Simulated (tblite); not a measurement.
## C2H4BrGeN3: frequency calculation

C2H4BrGeN3, computed with GFN2-xTB harmonic vibrations, gas phase (tblite 0.8.0).

It belongs to a series of runs on one base structure; here: SiMe3 replaced by GeH3.

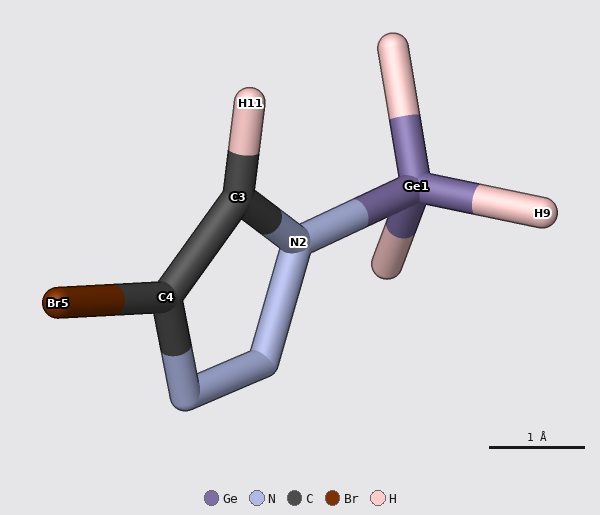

Fig. 1: The input geometry (stick view, seen at a tilt; atoms are numbered from 1 in the order of the input). Sticks mark near contacts. Bond lengths as drawn: Br–C 1.87 Å, C–C 1.38 Å, C–H 1.07 Å, C–N 1.34 to 1.35 Å, Ge–H 1.48 to 1.49 Å, Ge–N 1.85 Å and N–N 1.27 to 1.34 Å.

## The input
```
{"job": {"kind": "ir", "xc": "GFN2-xTB", "basis": "xTB"}, "charge": 0, "multiplicity": 1}
Ge    -2.001218     0.064908    -0.170879
N     -0.159182    -0.106563    -0.057506
C      0.868695     0.546992     0.517471
C      1.987829    -0.141426     0.094377
Br     3.778571     0.197321     0.506793
N      1.594062    -1.152498    -0.698117
N      0.322586    -1.124572    -0.782272
H     -2.430889     0.652073     1.134290
H     -2.264953     0.994781    -1.308638
H     -2.436698    -1.329752    -0.411450
H      0.746620     1.401406     1.149968
```

The first line tells a small driver script what to run in tblite; the rest is the geometry in Å.

Run on 1 CPU thread, shared host.

Launched with:
```bash
OMP_NUM_THREADS=1 python <driver script> task.json out
```

## Output
```
mode    cm-1     km/mol
  1       4.6      0.54
  2      77.5      1.09
  3     100.5      0.25
  4     221.3     10.84
  5     248.6      3.93
  6     264.2      0.73
  7     426.7     66.93
  8     554.6     82.22
  9     572.4     80.04
 10     631.8      7.17
 11     693.9     10.78
 12     729.0    280.38
 13     761.7      3.87
 14     788.7    129.21
 15     815.7    119.36
 16     963.2     17.06
 17     977.1     19.55
 18    1038.3     41.31
 19    1153.1     75.21
 20    1251.8     21.82
 21    1347.9     67.58
 22    1378.3     42.13
 23    1441.3     10.47
 24    2018.2     83.71
 25    2085.4    359.35
 26    2167.3    248.66
 27    3179.4      4.91
```

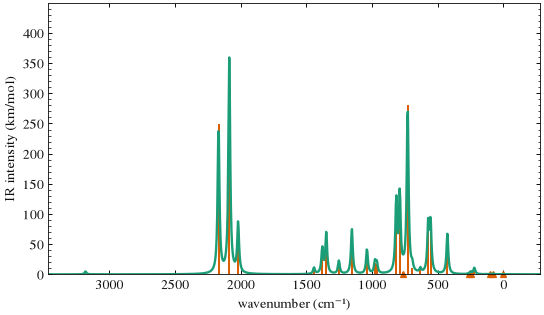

Fig. 2: Harmonic infrared spectrum, unscaled: sticks (degenerate modes added up, dark ones marked on the axis) with a Lorentzian envelope of 16 cm⁻¹ full width, scaled to the tallest stick. 27 modes from 5 to 3179 cm⁻¹, none imaginary. The strongest line is at 2085 cm⁻¹ (359 km/mol).

## Key numbers

| quantity | value |
| --- | --- |
| outcome | converged |
| total energy | −573.4951 eV |
| zero-point energy | 37.0150 kcal/mol |
| peak memory | 0.18 GiB |
